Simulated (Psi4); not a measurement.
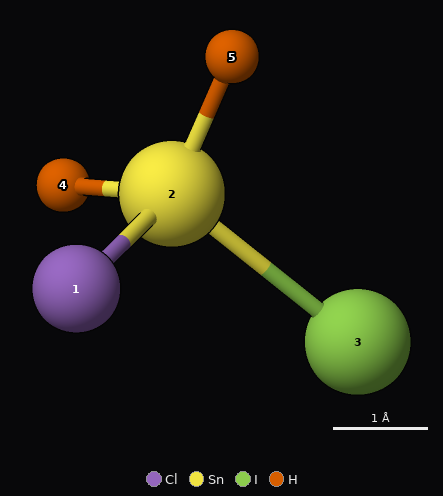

Fig. 1: The structure as given in the input (ball-and-stick view, seen at a tilt; atoms are numbered from 1 in the order of the input). Sticks mark near contacts.

# Run report: SnH$_{2}$ICl, single-point calculation

System: SnH$_{2}$ICl.
Method: HF/def2-SVP, RHF, core potentials def2 (Psi4 1.11).

The geometry comes from this level: PBE0-D4/def2-TZVP.

Input file (clh2isn.in):
```
memory 1.6 GB

molecule system {
  0 1
  Cl    -1.981000     0.761400     0.617200
  Sn     0.039200     0.002600    -0.242200
  I      1.500300    -0.887300     1.801200
  H     -0.321300    -1.293700    -1.277500
  H      0.812700     1.343200    -0.940000
  symmetry c1
}

set basis def2-SVP
set reference rhf
set scf_type df
set scf_initial_accelerator ediis

e_tot, wfn = energy('scf', return_wfn=True)
```

Hardware: 1 thread of AMD EPYC (Zen 3), 24 GiB of memory available, shared host.

Launch command:
```bash
psi4 -n 1 clh2isn.in clh2isn.out
```

What the program printed:
```
Psi4 1.11 release

   => Loading Basis Set <=

    Name: DEF2-SVP
    Role: ORBITAL
    Keyword: BASIS

    !!!  WARNING: ECP capability is in beta. Please check occupations closely.  !!!

         ---------------------------------------------------------
                                   SCF
                              RHF Reference
                        1 Threads,   1525 MiB Core
         ---------------------------------------------------------

  ==> Geometry <==

    Molecular point group: c1
    Full point group: C1

    Geometry (in Angstrom), charge = 0, multiplicity = 1:

       Center              X                  Y                   Z               Mass
    ------------   -----------------  -----------------  -----------------  -----------------
         CL          -2.426105077651     1.063084575063    -0.154099334566    34.968852682000
         SN          -0.405905077651     0.304284575063    -1.013499334566   119.902201630000
         I            1.055194922349    -0.585615424937     1.029900665434   126.904471900000
         H           -0.766405077651    -0.992015424937    -2.048799334566     1.007825032230
         H            0.367594922349     1.644884575063    -1.711299334566     1.007825032230

  Running in c1 symmetry.

  Rotational constants: A =      0.14584  B =      0.02720  C =      0.02319 [cm^-1]
  Rotational constants: A =   4372.07523  B =    815.30079  C =    695.11649 [MHz]
  Nuclear repulsion =  277.004357334291683

  Charge       = 0
  Multiplicity = 1
  Electrons    = 66
  Nalpha       = 33
  Nbeta        = 33

  ==> Algorithm <==

  SCF Algorithm Type is DF.
  DIIS enabled.
  MOM disabled.
  Fractional occupation disabled.
  Guess Type is SAD.
  Energy threshold   = 1.00e-06
  Density threshold  = 1.00e-06
  Integral threshold = 1.00e-12

  ==> Primary Basis <==

  Basis Set: DEF2-SVP
    Blend: DEF2-SVP
    Number of shells: 34
    Number of basis functions: 80
    Number of Cartesian functions: 85
    Spherical Harmonics?: true
    Max angular momentum: 2

  Core potential: DEF2-SVP
    Number of shells: 8
    Number of ECP primitives: 47
    Number of ECP core electrons: 56
    Max angular momentum: 3

   => Loading Basis Set <=

    Name: (DEF2-SVP AUX)
    Role: JKFIT
    Keyword: DF_BASIS_SCF

  ==> Integral Setup <==

  DFHelper Memory: AOs need 0.032 GiB; user supplied 1.118 GiB.
  SCF_SUBTYPE=INCORE selected. In-core MEM_DF algorithm will be used.
  Using in-core AOs.

  ==> MemDFJK: Density-Fitted J/K Matrices <==

    J tasked:                   Yes
    K tasked:                   Yes
    wK tasked:                   No
    Memory [MiB]:              1144
    Algorithm:                 Core
    Schwarz Cutoff:           1E-12
    Mask sparsity (%):       3.0000
    Fitting Condition:        1E-10

   => Auxiliary Basis Set <=

  Basis Set: (DEF2-SVP AUX)
    Blend: DEF2-UNIVERSAL-JKFIT
    Number of shells: 142
    Number of basis functions: 600
    Number of Cartesian functions: 813
    Spherical Harmonics?: true
    Max angular momentum: 5

  Minimum eigenvalue in the overlap matrix is 1.4815752988E-02.
  Reciprocal condition number of the overlap matrix is 3.8795114885E-03.
    Using symmetric orthogonalization.

  ==> Pre-Iterations <==

  SCF Guess: Superposition of Atomic Densities via on-the-fly atomic UHF (no occupation information).

   -------------------------
    Irrep   Nso     Nmo
   -------------------------
     A         80      80
   -------------------------
    Total      80      80
   -------------------------

  ==> Iterations <==

                           Total Energy        Delta E     RMS |[F,P]|

   @DF-RHF iter SAD:  -965.54204696320414   -9.65542e+02   0.00000e+00
   @DF-RHF iter   1:  -970.50075030511880   -4.95870e+00   4.96244e-03 DIIS/EDIIS
   @DF-RHF iter   2:  -970.58626116167648   -8.55109e-02   2.00871e-03 DIIS/EDIIS
   @DF-RHF iter   3:  -970.59590327155456   -9.64211e-03   2.27273e-04 DIIS/EDIIS
   @DF-RHF iter   4:  -970.59621812108014   -3.14850e-04   7.15872e-05 DIIS
   @DF-RHF iter   5:  -970.59625625347621   -3.81324e-05   2.43933e-05 DIIS
   @DF-RHF iter   6:  -970.59626108242867   -4.82895e-06   6.29471e-06 DIIS
   @DF-RHF iter   7:  -970.59626158222432   -4.99796e-07   1.52491e-06 DIIS
   @DF-RHF iter   8:  -970.59626160724190   -2.50176e-08   4.33387e-07 DIIS
  Energy and wave function converged.

  ==> Post-Iterations <==

    Orbital Energies [Eh]
    ---------------------

    Doubly Occupied:

       1A   -104.782415     2A    -10.545021     3A     -8.019540
       4A     -8.016958     5A     -8.016919     6A     -7.738772
       7A     -5.930526     8A     -5.593273     9A     -5.584103
      10A     -5.583911    11A     -4.122257    12A     -4.120275
      13A     -4.116778    14A     -2.288137    15A     -2.284353
      16A     -2.284154    17A     -2.274843    18A     -2.274842
      19A     -1.393520    20A     -1.389920    21A     -1.386001
      22A     -1.382270    23A     -1.381837    24A     -1.068340
      25A     -0.899266    26A     -0.679914    27A     -0.513367
      28A     -0.498715    29A     -0.477350    30A     -0.447486
      31A     -0.425922    32A     -0.382991    33A     -0.381586

    Virtual:

      34A      0.063481    35A      0.087149    36A      0.126657
      37A      0.164140    38A      0.267297    39A      0.301032
      40A      0.315469    41A      0.339452    42A      0.417477
      43A      0.417895    44A      0.463551    45A      0.536779
      46A      0.552224    47A      0.561268    48A      0.591541
      49A      0.603000    50A      0.616665    51A      0.621115
      52A      0.694544    53A      0.729040    54A      0.736356
      55A      0.812647    56A      0.867391    57A      0.933727
      58A      1.030278    59A      1.058749    60A      1.069959
      61A      1.076829    62A      1.110081    63A      1.161344
      64A      1.226378    65A      1.244887    66A      1.523625
      67A      1.684760    68A      1.746766    69A      1.809752
      70A      1.843274    71A      2.052844    72A      2.180011
      73A     15.325881    74A     15.339635    75A     15.481246
      76A     19.187676    77A     19.201397    78A     19.377125
      79A     52.284955    80A     56.561721

    Final Occupation by Irrep:
              A
    DOCC [    33 ]
    NA   [    33 ]
    NB   [    33 ]

  @DF-RHF Final Energy:  -970.59626160724190

   => Energetics <=

    Nuclear Repulsion Energy =            277.0043573342916829
    One-Electron Energy =               -2082.6301204631577093
    Two-Electron Energy =                 835.0295015216241836
    Total Energy =                       -970.5962616072418996

Computation Completed

Properties will be evaluated at   0.000000,   0.000000,   0.000000 [a0]

Properties computed using the SCF density matrix

 Multipole Moments:

 ------------------------------------------------------------------------------------
     Multipole            Electronic (a.u.)      Nuclear  (a.u.)        Total (a.u.)
 ------------------------------------------------------------------------------------

 L = 1.  Multiply by 2.5417464519 to convert [e a0] to [Debye]
 Dipole X            :         46.1566677          -45.7174546            0.4392131
 Dipole Y            :        -20.4423063           20.3697017           -0.0726045
 Dipole Z            :          4.6266176           -5.5354917           -0.9088742
 Magnitude           :                                                    1.0120434

 ------------------------------------------------------------------------------------

	total time  =          2 seconds =       0.03 minutes

    Psi4 run time: 0:00:02.09
```

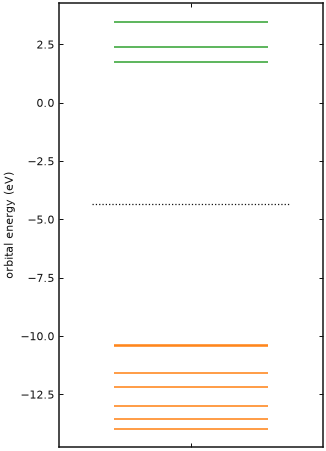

Fig. 2: Orbital energies near the frontier; the dotted line parts filled from empty levels, and levels within 0.02 eV of each other stand side by side. Highest filled −10.38 eV, lowest empty 1.73 eV, 12.11 eV apart.

Results in brief:

| quantity | value |
| --- | --- |
| outcome | converged |
| total energy | −970.596262 hartree |
| basis functions | 80 |
| HOMO | −10.38 eV |
| LUMO | 1.73 eV |
| dipole moment | 2.57 D |
| wall time | 3.3 s |
| peak memory | 0.23 GiB |
